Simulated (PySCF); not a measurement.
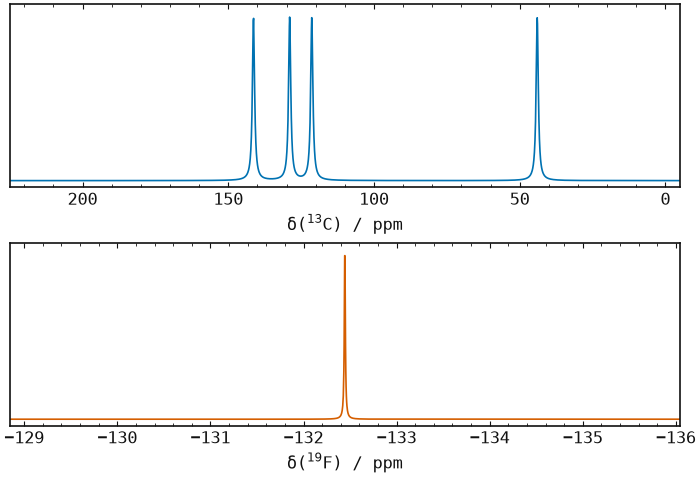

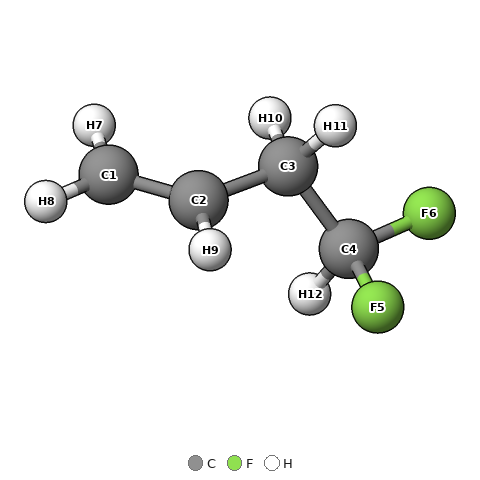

Spectrum and numbered structure of C₄H₆F₂, SMILES C=CCC(F)F. GIAO shifts, PBE0/pcSseg-1 (IEF-PCM chloroform) with PySCF, at a PBE0-D3(BJ)/def2-SVP geometry (no frequency check), against TMS for ¹³C and CFCl₃ for ¹⁹F computed at the same level (¹⁹F: this reference is a hard case for the method, so all values can be off together by tens of ppm, and differences between signals are safer). fully decoupled, line heights follow the number of nuclei, widths are arbitrary (no quadrupolar broadening); values of one conformer, averaged over nuclei that symmetry or rotation about single bonds exchange, these motions taken as fast; other conformers aren't averaged in.

Which atoms give which ¹³C line?

```
δ (ppm)  nuclei  atoms
  141.3       1     C2
  128.9       1     C1
  121.3       1     C4
   44.0       1     C3
```

Where does the ¹⁹F line lie?

At −132.4 ppm (F5 and F6).

The PBE0/pcSseg-1 NMR shielding run behind this (12 atoms in its input) needed 14 s (wall time) on one thread (processor not recorded).
